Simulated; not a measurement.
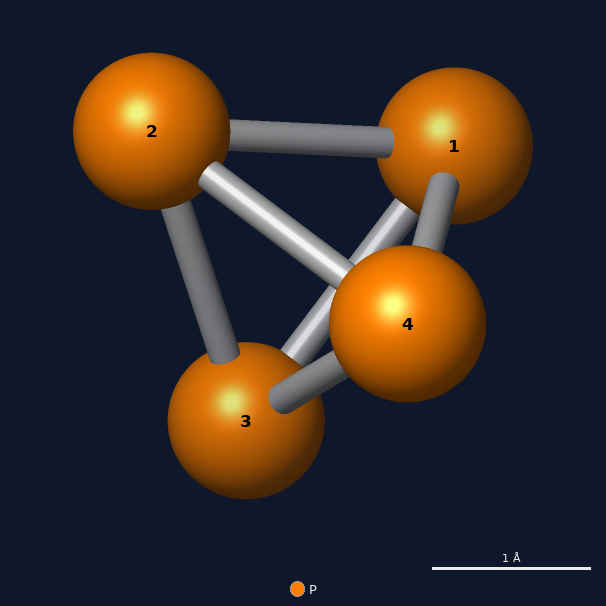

The view is orthographic, and the bar gives the scale. The geometry was computed by an optimisation with PBE0-D4/def2-TZVP. No frequency run is at hand to confirm it as a minimum.

Reconstruct the coordinates (Å) as seen: x to the right, y up, z towards the viewer, origin at the mean of the atomic positions.

```xyz
4
P4
P    0.88   0.69  -0.73
P   -1.03   0.79   0.31
P   -0.44  -1.05  -0.71
P    0.59  -0.43   1.12
```

Run time: the calculation behind this (4 atoms in its input) took 6.5 s on 2 threads (processor not recorded). The program was a development build.
